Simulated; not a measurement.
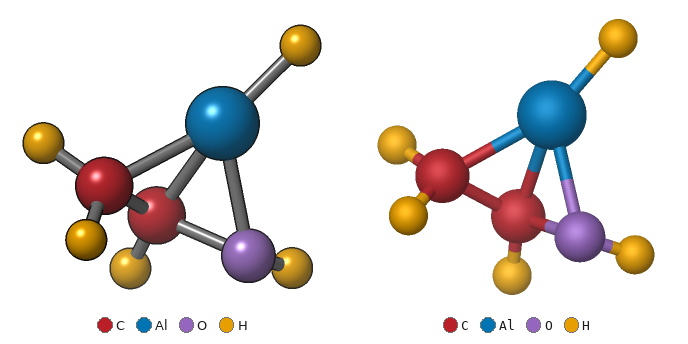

Two views of one molecule.

The geometry was computed by an optimisation with PBE0-D4/def2-TZVP. No frequency run is at hand to confirm it as a minimum.

Description:

It has 9 atoms: 2 carbon, 5 hydrogen, 1 aluminium and 1 oxygen (C₂H₅AlO). This geometry has C1 symmetry. Coordination, clear cases only: 1 C see-saw; 1 O trigonal pyramidal.

The parts below concern this one geometry. Atoms keep their numbers from picture to picture.

Shape

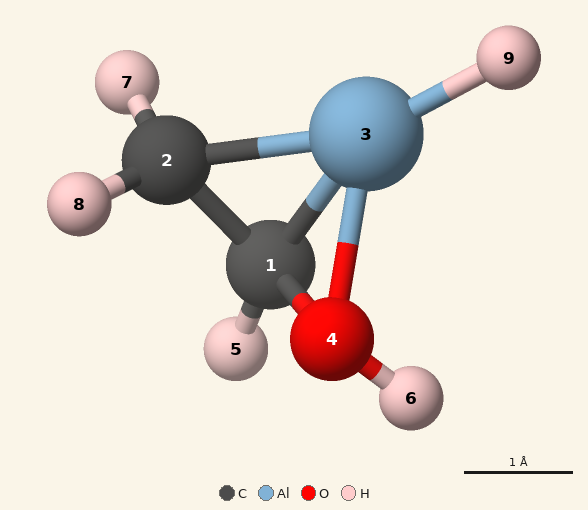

Atoms carry their numbers in the input. No frequency run is at hand to confirm it as a minimum.

List the bonds and their lengths.

```
  bond  length (Å)
 C1–C2       1.527
C1–Al3       1.881
 C1–O4       1.583
 C1–H5       1.086
C2–Al3       1.931
 C2–H7       1.091
 C2–H8       1.093
Al3–O4       1.945
Al3–H9       1.573
 O4–H6       0.964
```

Electronic properties

No frequency run is at hand to confirm it as a minimum. Level of theory: RKS PBE0-D4/def2-TZVPP.

What does the calculation give?

- HOMO energy (Kohn–Sham orbital): −5.75 eV
- LUMO energy (Kohn–Sham orbital): −0.25 eV
- HOMO–LUMO gap: 5.51 eV
- dispersion correction: −12.4 kJ/mol

Dipole moment

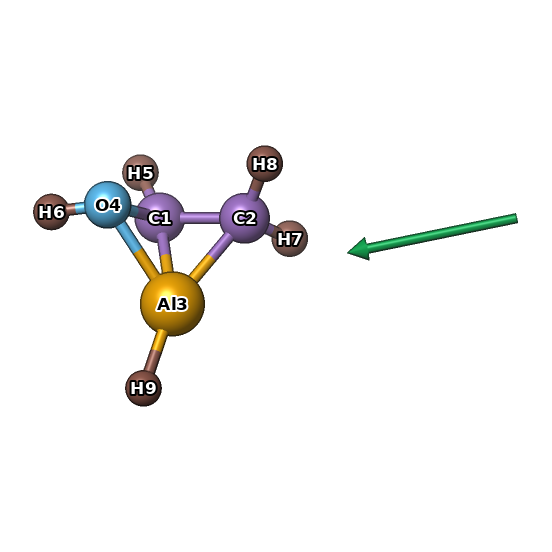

The arrow beside the molecule shows the direction of the dipole moment, from the negative to the positive end (its length means nothing). No frequency run is at hand to confirm it as a minimum. Method: RKS PBE0-D4/def2-TZVP.

> Estimate the dipole moment.

1.51 D; it points from the side of H7 to the side of H6 (the outermost atoms at the two ends).

Charges

The questions are on Mulliken charges. No frequency run is at hand to confirm it as a minimum. Method: RKS PBE0-D4/def2-TZVP.

> Which atom carries the highest charge (most positive or least negative)?

H6 (0.33 e).

> And the lowest?

C2 (−0.37 e).

Give the Mulliken charges atom by atom.

```tsv
atom	value (e)
C1	−0.21
C2	−0.37
Al3	0.32
O4	−0.34
H5	0.13
H6	0.33
H7	0.12
H8	0.11
H9	−0.08
```

Mulliken values depend strongly on the basis set and can even reverse the polarity of a bond.

Wall-clock times with 9 atoms in the input: PBE0-D4/def2-TZVPP, 3.3 s; PBE0-D4/def2-TZVP, 35 s. They ran on 2 threads of Arm Neoverse V2. Launch command: `dft run in.yaml --threads 2 --pin off --events-out ev --progress --plain --max-ram 4352MiB`. This isn't a like-for-like benchmark. The hosts were shared with other jobs. The program was a development build.
